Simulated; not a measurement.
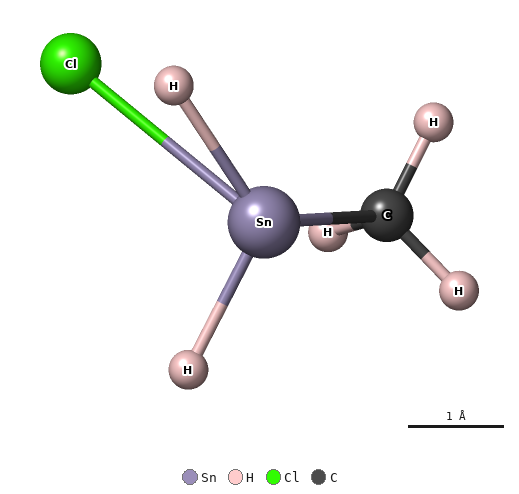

The starting structure (ball-and-stick view, seen at a tilt). Sticks mark near contacts. Bond lengths as drawn: Cl–Sn 2.73 Å, C–H 1.10 Å, C–Sn 2.19 Å and H–Sn 1.75 to 1.82 Å.

CH₅ClSn: molecular dynamics (part 1 of 3)

- system: CH₅ClSn
- method: RKS B3LYP/def2-SVP

It belongs to a series of runs on one base structure; here: dynamics from the highest image of the converged band.

### Log
```
Engine: dft, aarch64-unknown-linux-gnu
Functional definition: B3LYP
  parameter a0 = 0.2
  parameter ax = 0.72
  parameter ac = 0.81
  exchange = (1 - a0 - ax)*slater_x + ax*b88_x + a0*exact_x
  correlation = (1 - ac)*vwn_rpa_c + ac*lyp_c
981 factors; integrals over basis functions are off by at most 3.1e-4 eV
mean field evaluation 1: about -19463.0960 eV, gradient 4.8e1 eV
mean field evaluation 2: about -19455.6828 eV, gradient 6.5e1 eV
mean field evaluation 4: about -19469.1201 eV, gradient 2.0e0 eV
mean field evaluation 8: about -19469.1504 eV, gradient 6.2e-2 eV
mean field evaluation 16: about -19469.1504 eV, gradient 2.5e-5 eV
mean field -19469.15044517 eV, -715.4780821958 hartree, gradient 2.5e-5 eV, S^2 0.000000; 0 other end points of the search recorded, 0 dependent functions left out
the calculation of the forces begins
reference -19469.15068825 eV, -715.4780911288 hartree; 25, 25 occupied and 58, 58 virtual orbitals, 981 factors
md step     0: t =     0.00 fs  T =   100.0 K  F+E_penalty+E_count = -19469.15044517 eV  E_kin = 0.077556 eV  conserved = -19469.07288917 eV  (25 SCF iters)
these checks for a lower state are left out or cut short: starts, cluster_reference, orbital_swaps, neighbouring_geometries, increment
981 factors; integrals over basis functions are off by at most 3.2e-4 eV
mean field -19469.14857831 eV, -715.4780135899 hartree, gradient 1.1e-5 eV, S^2 0.000000; 0 other end points of the search recorded, 0 dependent functions left out
the calculation of the forces begins
reference -19469.14882158 eV, -715.4780225300 hartree; 25, 25 occupied and 58, 58 virtual orbitals, 981 factors
md step     1: t =     0.50 fs  T =    97.6 K  F+E_penalty+E_count = -19469.14857831 eV  E_kin = 0.075715 eV  conserved = -19469.07286337 eV  (25 SCF iters)
[... from here on the SCF iterations and repeated set-up lines of each step are left out, up to the last step ...]
md step     2: t =     1.00 fs  T =    91.1 K  F+E_penalty+E_count = -19469.14341355 eV  E_kin = 0.070633 eV  conserved = -19469.07278063 eV  (25 SCF iters)
md step     3: t =     1.50 fs  T =    82.0 K  F+E_penalty+E_count = -19469.13626500 eV  E_kin = 0.063599 eV  conserved = -19469.07266620 eV  (24 SCF iters)
md step     4: t =     2.00 fs  T =    72.7 K  F+E_penalty+E_count = -19469.12892890 eV  E_kin = 0.056369 eV  conserved = -19469.07255953 eV  (24 SCF iters)
md step     5: t =     2.50 fs  T =    65.2 K  F+E_penalty+E_count = -19469.12307431 eV  E_kin = 0.050576 eV  conserved = -19469.07249793 eV  (24 SCF iters)
md step     6: t =     3.00 fs  T =    60.8 K  F+E_penalty+E_count = -19469.11966597 eV  E_kin = 0.047165 eV  conserved = -19469.07250049 eV  (24 SCF iters)
md step     7: t =     3.50 fs  T =    59.5 K  F+E_penalty+E_count = -19469.11867122 eV  E_kin = 0.046112 eV  conserved = -19469.07255909 eV  (24 SCF iters)
md step     8: t =     4.00 fs  T =    60.0 K  F+E_penalty+E_count = -19469.11918207 eV  E_kin = 0.046538 eV  conserved = -19469.07264360 eV  (24 SCF iters)
md step     9: t =     4.50 fs  T =    60.8 K  F+E_penalty+E_count = -19469.11987625 eV  E_kin = 0.047159 eV  conserved = -19469.07271702 eV  (25 SCF iters)
md step    10: t =     5.00 fs  T =    60.4 K  F+E_penalty+E_count = -19469.11959079 eV  E_kin = 0.046840 eV  conserved = -19469.07275118 eV  (25 SCF iters)
md step    11: t =     5.50 fs  T =    58.1 K  F+E_penalty+E_count = -19469.11776642 eV  E_kin = 0.045031 eV  conserved = -19469.07273563 eV  (25 SCF iters)
md step    12: t =     6.00 fs  T =    54.1 K  F+E_penalty+E_count = -19469.11462122 eV  E_kin = 0.041943 eV  conserved = -19469.07267800 eV  (25 SCF iters)
md step    13: t =     6.50 fs  T =    49.6 K  F+E_penalty+E_count = -19469.11103917 eV  E_kin = 0.038440 eV  conserved = -19469.07259897 eV  (25 SCF iters)
md step    14: t =     7.00 fs  T =    46.1 K  F+E_penalty+E_count = -19469.10824916 eV  E_kin = 0.035724 eV  conserved = -19469.07252483 eV  (25 SCF iters)
md step    15: t =     7.50 fs  T =    45.0 K  F+E_penalty+E_count = -19469.10740986 eV  E_kin = 0.034930 eV  conserved = -19469.07248006 eV  (25 SCF iters)
md step    16: t =     8.00 fs  T =    47.4 K  F+E_penalty+E_count = -19469.10922189 eV  E_kin = 0.036741 eV  conserved = -19469.07248059 eV  (25 SCF iters)
md step    17: t =     8.50 fs  T =    53.1 K  F+E_penalty+E_count = -19469.11367554 eV  E_kin = 0.041146 eV  conserved = -19469.07252910 eV  (26 SCF iters)
md step    18: t =     9.00 fs  T =    61.1 K  F+E_penalty+E_count = -19469.12000902 eV  E_kin = 0.047395 eV  conserved = -19469.07261365 eV  (25 SCF iters)
md step    19: t =     9.50 fs  T =    69.9 K  F+E_penalty+E_count = -19469.12689867 eV  E_kin = 0.054188 eV  conserved = -19469.07271027 eV  (25 SCF iters)
md step    20: t =    10.00 fs  T =    77.4 K  F+E_penalty+E_count = -19469.13283860 eV  E_kin = 0.060049 eV  conserved = -19469.07278919 eV  (27 SCF iters)
md step    21: t =    10.50 fs  T =    82.2 K  F+E_penalty+E_count = -19469.13660983 eV  E_kin = 0.063787 eV  conserved = -19469.07282327 eV  (25 SCF iters)
md step    22: t =    11.00 fs  T =    83.7 K  F+E_penalty+E_count = -19469.13770401 eV  E_kin = 0.064907 eV  conserved = -19469.07279699 eV  (25 SCF iters)
md step    23: t =    11.50 fs  T =    82.3 K  F+E_penalty+E_count = -19469.13656061 eV  E_kin = 0.063847 eV  conserved = -19469.07271355 eV  (25 SCF iters)
md step    24: t =    12.00 fs  T =    79.8 K  F+E_penalty+E_count = -19469.13450932 eV  E_kin = 0.061913 eV  conserved = -19469.07259642 eV  (25 SCF iters)
md step    25: t =    12.50 fs  T =    78.5 K  F+E_penalty+E_count = -19469.13339574 eV  E_kin = 0.060912 eV  conserved = -19469.07248387 eV  (25 SCF iters)
md step    26: t =    13.00 fs  T =    80.7 K  F+E_penalty+E_count = -19469.13499031 eV  E_kin = 0.062577 eV  conserved = -19469.07241321 eV  (25 SCF iters)
md step    27: t =    13.50 fs  T =    87.7 K  F+E_penalty+E_count = -19469.14040830 eV  E_kin = 0.068003 eV  conserved = -19469.07240579 eV  (26 SCF iters)
md step    28: t =    14.00 fs  T =    99.7 K  F+E_penalty+E_count = -19469.14978542 eV  E_kin = 0.077329 eV  conserved = -19469.07245677 eV  (26 SCF iters)
md step    29: t =    14.50 fs  T =   115.8 K  F+E_penalty+E_count = -19469.16235136 eV  E_kin = 0.089812 eV  conserved = -19469.07253921 eV  (30 SCF iters)
md step    30: t =    15.00 fs  T =   134.4 K  F+E_penalty+E_count = -19469.17684354 eV  E_kin = 0.104225 eV  conserved = -19469.07261839 eV  (30 SCF iters)
md step    31: t =    15.50 fs  T =   153.9 K  F+E_penalty+E_count = -19469.19204793 eV  E_kin = 0.119380 eV  conserved = -19469.07266756 eV  (30 SCF iters)
md step    32: t =    16.00 fs  T =   173.5 K  F+E_penalty+E_count = -19469.20722548 eV  E_kin = 0.134548 eV  conserved = -19469.07267764 eV  (30 SCF iters)
md step    33: t =    16.50 fs  T =   192.9 K  F+E_penalty+E_count = -19469.22227040 eV  E_kin = 0.149611 eV  conserved = -19469.07265913 eV  (30 SCF iters)
md step    34: t =    17.00 fs  T =   212.7 K  F+E_penalty+E_count = -19469.23756914 eV  E_kin = 0.164931 eV  conserved = -19469.07263767 eV  (30 SCF iters)
md step    35: t =    17.50 fs  T =   233.4 K  F+E_penalty+E_count = -19469.25362354 eV  E_kin = 0.180978 eV  conserved = -19469.07264596 eV  (30 SCF iters)
md step    36: t =    18.00 fs  T =   255.1 K  F+E_penalty+E_count = -19469.27055670 eV  E_kin = 0.197841 eV  conserved = -19469.07271591 eV  (29 SCF iters)
md step    37: t =    18.50 fs  T =   276.9 K  F+E_penalty+E_count = -19469.28764372 eV  E_kin = 0.214777 eV  conserved = -19469.07286638 eV  (28 SCF iters)
md step    38: t =    19.00 fs  T =   296.5 K  F+E_penalty+E_count = -19469.30304682 eV  E_kin = 0.229956 eV  conserved = -19469.07309059 eV  (29 SCF iters)
md step    39: t =    19.50 fs  T =   310.2 K  F+E_penalty+E_count = -19469.31395147 eV  E_kin = 0.240609 eV  conserved = -19469.07334291 eV  (29 SCF iters)
md step    40: t =    20.00 fs  T =   314.3 K  F+E_penalty+E_count = -19469.31728492 eV  E_kin = 0.243751 eV  conserved = -19469.07353375 eV  (27 SCF iters)
md step    41: t =    20.50 fs  T =   306.2 K  F+E_penalty+E_count = -19469.31105726 eV  E_kin = 0.237510 eV  conserved = -19469.07354748 eV  (28 SCF iters)
md step    42: t =    21.00 fs  T =   287.2 K  F+E_penalty+E_count = -19469.29601789 eV  E_kin = 0.222722 eV  conserved = -19469.07329577 eV  (28 SCF iters)
md step    43: t =    21.50 fs  T =   263.1 K  F+E_penalty+E_count = -19469.27681906 eV  E_kin = 0.204022 eV  conserved = -19469.07279736 eV  (28 SCF iters)
md step    44: t =    22.00 fs  T =   244.1 K  F+E_penalty+E_count = -19469.26156290 eV  E_kin = 0.189336 eV  conserved = -19469.07222737 eV  (29 SCF iters)
md step    45: t =    22.50 fs  T =   241.4 K  F+E_penalty+E_count = -19469.25910778 eV  E_kin = 0.187247 eV  conserved = -19469.07186065 eV  (28 SCF iters)
md step    46: t =    23.00 fs  T =   261.9 K  F+E_penalty+E_count = -19469.27502574 eV  E_kin = 0.203118 eV  conserved = -19469.07190803 eV  (28 SCF iters)
md step    47: t =    23.50 fs  T =   304.6 K  F+E_penalty+E_count = -19469.30856543 eV  E_kin = 0.236197 eV  conserved = -19469.07236798 eV  (28 SCF iters)
md step    48: t =    24.00 fs  T =   360.6 K  F+E_penalty+E_count = -19469.35269205 eV  E_kin = 0.279659 eV  conserved = -19469.07303351 eV  (28 SCF iters)
md step    49: t =    24.50 fs  T =   417.1 K  F+E_penalty+E_count = -19469.39711543 eV  E_kin = 0.323476 eV  conserved = -19469.07363942 eV  (29 SCF iters)
md step    50: t =    25.00 fs  T =   461.9 K  F+E_penalty+E_count = -19469.43224518 eV  E_kin = 0.358238 eV  conserved = -19469.07400731 eV  (29 SCF iters)
md step    51: t =    25.50 fs  T =   487.2 K  F+E_penalty+E_count = -19469.45197008 eV  E_kin = 0.377879 eV  conserved = -19469.07409066 eV  (30 SCF iters)
md step    52: t =    26.00 fs  T =   490.7 K  F+E_penalty+E_count = -19469.45452206 eV  E_kin = 0.380586 eV  conserved = -19469.07393599 eV  (30 SCF iters)
md step    53: t =    26.50 fs  T =   474.8 K  F+E_penalty+E_count = -19469.44189951 eV  E_kin = 0.368273 eV  conserved = -19469.07362660 eV  (30 SCF iters)
md step    54: t =    27.00 fs  T =   445.4 K  F+E_penalty+E_count = -19469.41865986 eV  E_kin = 0.345416 eV  conserved = -19469.07324370 eV  (30 SCF iters)
md step    55: t =    27.50 fs  T =   409.8 K  F+E_penalty+E_count = -19469.39066644 eV  E_kin = 0.317814 eV  conserved = -19469.07285260 eV  (30 SCF iters)
md step    56: t =    28.00 fs  T =   375.9 K  F+E_penalty+E_count = -19469.36403591 eV  E_kin = 0.291534 eV  conserved = -19469.07250178 eV  (30 SCF iters)
md step    57: t =    28.50 fs  T =   350.8 K  F+E_penalty+E_count = -19469.34432687 eV  E_kin = 0.272100 eV  conserved = -19469.07222648 eV  (30 SCF iters)
md step    58: t =    29.00 fs  T =   340.2 K  F+E_penalty+E_count = -19469.33593352 eV  E_kin = 0.263881 eV  conserved = -19469.07205231 eV  (30 SCF iters)
md step    59: t =    29.50 fs  T =   347.7 K  F+E_penalty+E_count = -19469.34164353 eV  E_kin = 0.269646 eV  conserved = -19469.07199766 eV  (27 SCF iters)
md step    60: t =    30.00 fs  T =   374.3 K  F+E_penalty+E_count = -19469.36233290 eV  E_kin = 0.290257 eV  conserved = -19469.07207579 eV  (28 SCF iters)
md step    61: t =    30.50 fs  T =   418.4 K  F+E_penalty+E_count = -19469.39677151 eV  E_kin = 0.324476 eV  conserved = -19469.07229501 eV  (29 SCF iters)
md step    62: t =    31.00 fs  T =   475.6 K  F+E_penalty+E_count = -19469.44152363 eV  E_kin = 0.368864 eV  conserved = -19469.07266010 eV  (28 SCF iters)
md step    63: t =    31.50 fs  T =   538.7 K  F+E_penalty+E_count = -19469.49095246 eV  E_kin = 0.417789 eV  conserved = -19469.07316309 eV  (28 SCF iters)
md step    64: t =    32.00 fs  T =   597.9 K  F+E_penalty+E_count = -19469.53745689 eV  E_kin = 0.463694 eV  conserved = -19469.07376316 eV  (29 SCF iters)
md step    65: t =    32.50 fs  T =   642.0 K  F+E_penalty+E_count = -19469.57223693 eV  E_kin = 0.497882 eV  conserved = -19469.07435498 eV  (28 SCF iters)
md step    66: t =    33.00 fs  T =   660.5 K  F+E_penalty+E_count = -19469.58703376 eV  E_kin = 0.512292 eV  conserved = -19469.07474139 eV  (28 SCF iters)
md step    67: t =    33.50 fs  T =   647.9 K  F+E_penalty+E_count = -19469.57716270 eV  E_kin = 0.502505 eV  conserved = -19469.07465779 eV  (28 SCF iters)
md step    68: t =    34.00 fs  T =   607.9 K  F+E_penalty+E_count = -19469.54533958 eV  E_kin = 0.471428 eV  conserved = -19469.07391130 eV  (28 SCF iters)
md step    69: t =    34.50 fs  T =   556.4 K  F+E_penalty+E_count = -19469.50413219 eV  E_kin = 0.431501 eV  conserved = -19469.07263113 eV  (28 SCF iters)
md step    70: t =    35.00 fs  T =   518.5 K  F+E_penalty+E_count = -19469.47350604 eV  E_kin = 0.402091 eV  conserved = -19469.07141485 eV  (28 SCF iters)
md step    71: t =    35.50 fs  T =   516.7 K  F+E_penalty+E_count = -19469.47178278 eV  E_kin = 0.400744 eV  conserved = -19469.07103875 eV  (28 SCF iters)
md step    72: t =    36.00 fs  T =   557.9 K  F+E_penalty+E_count = -19469.50446981 eV  E_kin = 0.432658 eV  conserved = -19469.07181190 eV  (28 SCF iters)
md step    73: t =    36.50 fs  T =   627.5 K  F+E_penalty+E_count = -19469.55995420 eV  E_kin = 0.486693 eV  conserved = -19469.07326120 eV  (28 SCF iters)
md step    74: t =    37.00 fs  T =   698.5 K  F+E_penalty+E_count = -19469.61629548 eV  E_kin = 0.541739 eV  conserved = -19469.07455666 eV  (28 SCF iters)
md step    75: t =    37.50 fs  T =   745.5 K  F+E_penalty+E_count = -19469.65330644 eV  E_kin = 0.578151 eV  conserved = -19469.07515538 eV  (28 SCF iters)
md step    76: t =    38.00 fs  T =   755.4 K  F+E_penalty+E_count = -19469.66087577 eV  E_kin = 0.585857 eV  conserved = -19469.07501899 eV  (28 SCF iters)
md step    77: t =    38.50 fs  T =   729.3 K  F+E_penalty+E_count = -19469.64005622 eV  E_kin = 0.565642 eV  conserved = -19469.07441447 eV  (28 SCF iters)
md step    78: t =    39.00 fs  T =   677.9 K  F+E_penalty+E_count = -19469.59940521 eV  E_kin = 0.525753 eV  conserved = -19469.07365179 eV  (28 SCF iters)
md step    79: t =    39.50 fs  T =   615.6 K  F+E_penalty+E_count = -19469.55035238 eV  E_kin = 0.477401 eV  conserved = -19469.07295169 eV  (26 SCF iters)
md step    80: t =    40.00 fs  T =   556.1 K  F+E_penalty+E_count = -19469.50371854 eV  E_kin = 0.431294 eV  conserved = -19469.07242486 eV  (28 SCF iters)
md step    81: t =    40.50 fs  T =   510.2 K  F+E_penalty+E_count = -19469.46783211 eV  E_kin = 0.395728 eV  conserved = -19469.07210411 eV  (28 SCF iters)
md step    82: t =    41.00 fs  T =   484.7 K  F+E_penalty+E_count = -19469.44787089 eV  E_kin = 0.375892 eV  conserved = -19469.07197853 eV  (28 SCF iters)
md step    83: t =    41.50 fs  T =   482.1 K  F+E_penalty+E_count = -19469.44592580 eV  E_kin = 0.373905 eV  conserved = -19469.07202032 eV  (28 SCF iters)
md step    84: t =    42.00 fs  T =   501.8 K  F+E_penalty+E_count = -19469.46138213 eV  E_kin = 0.389181 eV  conserved = -19469.07220160 eV  (28 SCF iters)
md step    85: t =    42.50 fs  T =   540.1 K  F+E_penalty+E_count = -19469.49134722 eV  E_kin = 0.418843 eV  conserved = -19469.07250412 eV  (28 SCF iters)
md step    86: t =    43.00 fs  T =   590.6 K  F+E_penalty+E_count = -19469.53096899 eV  E_kin = 0.458048 eV  conserved = -19469.07292104 eV  (28 SCF iters)
md step    87: t =    43.50 fs  T =   644.9 K  F+E_penalty+E_count = -19469.57362546 eV  E_kin = 0.500181 eV  conserved = -19469.07344419 eV  (28 SCF iters)
md step    88: t =    44.00 fs  T =   692.6 K  F+E_penalty+E_count = -19469.61117909 eV  E_kin = 0.537146 eV  conserved = -19469.07403294 eV  (28 SCF iters)
md step    89: t =    44.50 fs  T =   722.3 K  F+E_penalty+E_count = -19469.63476413 eV  E_kin = 0.560196 eV  conserved = -19469.07456773 eV  (28 SCF iters)
md step    90: t =    45.00 fs  T =   724.6 K  F+E_penalty+E_count = -19469.63675651 eV  E_kin = 0.561936 eV  conserved = -19469.07482077 eV  (28 SCF iters)
md step    91: t =    45.50 fs  T =   695.9 K  F+E_penalty+E_count = -19469.61423088 eV  E_kin = 0.539713 eV  conserved = -19469.07451789 eV  (28 SCF iters)
md step    92: t =    46.00 fs  T =   643.8 K  F+E_penalty+E_count = -19469.57283154 eV  E_kin = 0.499283 eV  conserved = -19469.07354901 eV  (28 SCF iters)
md step    93: t =    46.50 fs  T =   587.6 K  F+E_penalty+E_count = -19469.52792622 eV  E_kin = 0.455694 eV  conserved = -19469.07223225 eV  (28 SCF iters)
md step    94: t =    47.00 fs  T =   552.1 K  F+E_penalty+E_count = -19469.49948802 eV  E_kin = 0.428186 eV  conserved = -19469.07130169 eV  (28 SCF iters)
md step    95: t =    47.50 fs  T =   554.3 K  F+E_penalty+E_count = -19469.50131643 eV  E_kin = 0.429921 eV  conserved = -19469.07139573 eV  (28 SCF iters)
md step    96: t =    48.00 fs  T =   592.5 K  F+E_penalty+E_count = -19469.53195361 eV  E_kin = 0.459489 eV  conserved = -19469.07246420 eV  (28 SCF iters)
md step    97: t =    48.50 fs  T =   646.7 K  F+E_penalty+E_count = -19469.57540173 eV  E_kin = 0.501592 eV  conserved = -19469.07380937 eV  (28 SCF iters)
md step    98: t =    49.00 fs  T =   691.6 K  F+E_penalty+E_count = -19469.61109486 eV  E_kin = 0.536386 eV  conserved = -19469.07470892 eV  (26 SCF iters)
md step    99: t =    49.50 fs  T =   708.8 K  F+E_penalty+E_count = -19469.62457540 eV  E_kin = 0.549686 eV  conserved = -19469.07488953 eV  (28 SCF iters)
md step   100: t =    50.00 fs  T =   693.0 K  F+E_penalty+E_count = -19469.61198631 eV  E_kin = 0.537484 eV  conserved = -19469.07450228 eV  (28 SCF iters)
md step   101: t =    50.50 fs  T =   650.4 K  F+E_penalty+E_count = -19469.57828683 eV  E_kin = 0.504434 eV  conserved = -19469.07385253 eV  (28 SCF iters)
md step   102: t =    51.00 fs  T =   592.7 K  F+E_penalty+E_count = -19469.53286308 eV  E_kin = 0.459667 eV  conserved = -19469.07319623 eV  (29 SCF iters)
md step   103: t =    51.50 fs  T =   532.5 K  F+E_penalty+E_count = -19469.48562192 eV  E_kin = 0.412951 eV  conserved = -19469.07267112 eV  (28 SCF iters)
md step   104: t =    52.00 fs  T =   480.2 K  F+E_penalty+E_count = -19469.44473099 eV  E_kin = 0.372414 eV  conserved = -19469.07231710 eV  (28 SCF iters)
md step   105: t =    52.50 fs  T =   443.2 K  F+E_penalty+E_count = -19469.41584267 eV  E_kin = 0.343724 eV  conserved = -19469.07211891 eV  (29 SCF iters)
md step   106: t =    53.00 fs  T =   425.7 K  F+E_penalty+E_count = -19469.40219916 eV  E_kin = 0.330153 eV  conserved = -19469.07204604 eV  (28 SCF iters)
md step   107: t =    53.50 fs  T =   429.3 K  F+E_penalty+E_count = -19469.40502173 eV  E_kin = 0.332941 eV  conserved = -19469.07208057 eV  (23 SCF iters)
md step   108: t =    54.00 fs  T =   453.2 K  F+E_penalty+E_count = -19469.42375155 eV  E_kin = 0.351520 eV  conserved = -19469.07223194 eV  (29 SCF iters)
md step   109: t =    54.50 fs  T =   494.3 K  F+E_penalty+E_count = -19469.45591750 eV  E_kin = 0.383382 eV  conserved = -19469.07253505 eV  (27 SCF iters)
md step   110: t =    55.00 fs  T =   546.2 K  F+E_penalty+E_count = -19469.49667042 eV  E_kin = 0.423644 eV  conserved = -19469.07302681 eV  (28 SCF iters)
md step   111: t =    55.50 fs  T =   599.1 K  F+E_penalty+E_count = -19469.53835459 eV  E_kin = 0.464655 eV  conserved = -19469.07369961 eV  (28 SCF iters)
md step   112: t =    56.00 fs  T =   640.0 K  F+E_penalty+E_count = -19469.57082116 eV  E_kin = 0.496379 eV  conserved = -19469.07444256 eV  (28 SCF iters)
md step   113: t =    56.50 fs  T =   655.4 K  F+E_penalty+E_count = -19469.58332925 eV  E_kin = 0.508327 eV  conserved = -19469.07500238 eV  (28 SCF iters)
```

The B3LYP/def2-SVP dynamics run behind this (8 atoms in its input) needed 11 min of wall time on 2 threads of Arm Neoverse N1, with a peak memory of 0.17 GiB. Launch command: `dft run input.yaml --threads 2 --pin off --max-ram 3072MiB --backend cpu --events-out ev --progress --plain --runs-dir out`. The host was shared, and the program was a development build.
